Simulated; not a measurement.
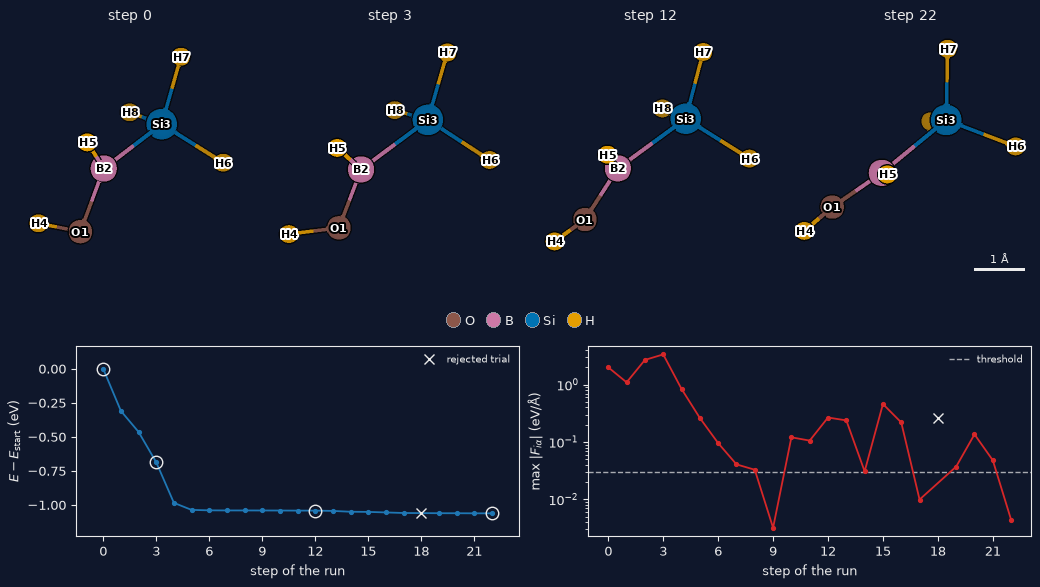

Frames of a relaxation of BSiH5O (coarse preliminary run), marked on the history of the run. A ball-and-stick model, seen from a free direction.

The start comes from a force field.

These are results of RKS PBE-D4/def2-SVP, not measurements.

Input file:
```yaml
crystal:
  periodic: [false, false, false]
  atoms:
    - {symbol: O, position_ang: [-1.578000, 0.803600, -0.591100]}
    - {symbol: B, position_ang: [-0.178000, 0.745800, -0.492300]}
    - {symbol: Si, position_ang: [0.588100, -0.591800, 0.648400]}
    - {symbol: H, position_ang: [-1.786900, 0.261700, -1.360800]}
    - {symbol: H, position_ang: [0.519800, 1.483200, -1.114200]}
    - {symbol: H, position_ang: [0.166700, -0.364700, 2.043200]}
    - {symbol: H, position_ang: [2.112800, -0.481400, 0.607100]}
    - {symbol: H, position_ang: [0.247600, -1.913600, 0.203900]}
basis:
  gaussian: {orbitals: def2-SVP}
hamiltonian: {xc: pbe, dispersion: d4}
relax: {f_tol: 0.03, max_steps: 200}
```

Launched with:
```bash
dft run in.yaml --threads 2 --pin off --events-out ev --progress --plain --max-ram 4352MiB
```

### What happens along the run?

The atom that moves furthest after the best rigid fit is O1 (0.85 Å). Largest moves by element: O 0.85 Å, H 0.77 Å, B 0.17 Å, Si 0.14 Å. Some distances before and after: B2–Si3 1.918 → 2.034 Å, Si3–H8 1.436 → 1.507 Å, O1–B2 1.405 → 1.359 Å, B2–H5 1.191 → 1.227 Å. Bond angles that change, for instance: B2–O1–H4 104.4° → 112.6°, H6–Si3–H8 111.5° → 108.1°, B2–Si3–H8 111.3° → 113.8°. Among other motions, groups turn about O1–B2 by about 85°, B2–Si3 by about 60°. After 21 accepted moves (22 points after the start) the energy has fallen by 1.061 eV. The largest force component goes from 2 to 0.0044 eV/Å. The line search rejected the trial step at point 18 of the run, counted from 0. The forces were under the threshold at step 9 (counted from 0), but the run went on from there. Cost: 22 s on 2 threads of Arm Neoverse V1, on a shared host. From step 0 to 3: H4 moves most (0.56 Å), energy −0.686 eV. From step 3 to 12: O1 moves most (0.35 Å), energy −0.355 eV. From step 12 to 22: H5 moves most (0.59 Å), energy −0.020 eV.
